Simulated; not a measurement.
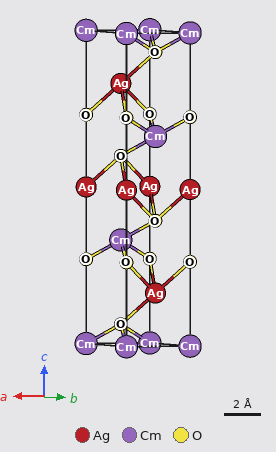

Crystalline CmAgO$_{2}$ (built on the NaFeO2 type) (coarse preliminary run), before the relaxation. A ball-and-stick model of the conventional cell (3 times the calculation's cell), seen from a free direction. Lengths and directions refer to the drawn axes.

Case: volume 17.029 Å^3/atom.

These are results of DFT PBE+U, scalar-relativistic, plane waves, PAW, not measurements.

Input
```yaml
crystal:
  lattice:
    - [1.8222722312, 1.0520893632, 5.9215597187]
    - [-1.8222722312, 1.0520893632, 5.9215597187]
    - [0.0, -2.1041787265, 5.9215597187]
  atoms:
    - { symbol: Ag, position: [0.5, 0.5, 0.5] }
    - { symbol: Cm, position: [0.0, 0.0, 0.0], spin: 7.14 }
    - { symbol: O, position: [0.2690656956, 0.2690656956, 0.2690656956] }
    - { symbol: O, position: [0.7309343044, 0.7309343044, 0.7309343044] }
basis:
  ecutwfc: 420
  ecutrho_ratio: 4
kpoints:
  mp_grid: { grid: [6, 6, 6] }
hamiltonian:
  xc: pbe
  hubbard:
    sites:
      - { species: Cm, l: f, u_eff: 4.0, starting_ns: start.occupation_matrices }
    ns_hold: { iters: 6 }
scf:
  occupations: { method: gaussian, width: 0.05 }
  lower_state_search: "off"
output:
  forces: true
  stress: true
  eigenvalues: true
  populations: true
magnetization:
  spin_polarized: true
relax:
  f_tol: 0.04
  max_steps: 40
  cell: { stress_tol: 0.4, fix: [volume] }
```

### Where does the relaxation end?

After 3 accepted moves (4 points after the start) the energy has fallen by 25.6 meV per cell of the calculation. The largest force component goes from 0.34 to 0.0019 eV/Å. Pressure: −3.26 GPa at the start and −5.37 GPa at the end. The SCF was repeated once at an unchanged geometry on a basis and grid sized afresh for the cell, which shifted the energy by 0.6 meV per cell of the calculation at most. The largest moves relative to the cell, 0.042 Å, are those of O3 and O4. O3 goes along −c. Ag and Cm stay in place. The drawn cell changes at constant volume: a = b 3.645 → 3.686 Å (+1.1 %), c 17.765 → 17.366 Å (−2.2 %). Among the contacts that change: Ag1–O3 2.781 → 2.747 Å, Cm2–O3 2.394 → 2.423 Å. The space group stays R-3m (No. 166). The run may lie on a higher electronic state than the lowest, so the end point isn't shown to be the ground-state structure.

The structure at the end:

```xyz
4
Lattice="1.8431 1.0641 5.7887 -1.8431 1.0641 5.7887 0.0000 -2.1282 5.7887" Properties=species:S:1:pos:R:3 pbc="T T T"
Ag    0.0000    0.0000    8.6830
Cm    1.8431    1.0641    5.7887
O     0.0000    0.0000    4.6306
O     0.0000    0.0000   12.7354
```

The end point in the same view:

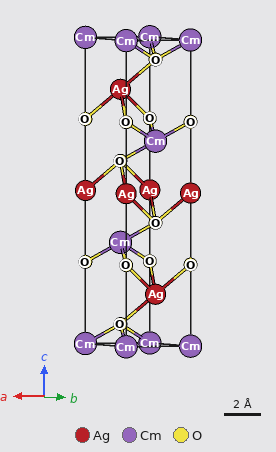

A run of the PBE+U fixed-volume relaxation behind this (4 atoms in its input) took 34 s of wall time on 2 threads of Arm Neoverse V1, with a peak memory of 0.54 GiB. The command was `dft run input.yaml --threads 2 --pin off --max-ram 3072MiB --backend cpu --events-out ev --progress --plain --runs-dir out`. The host was shared with other jobs. The program was a development build.
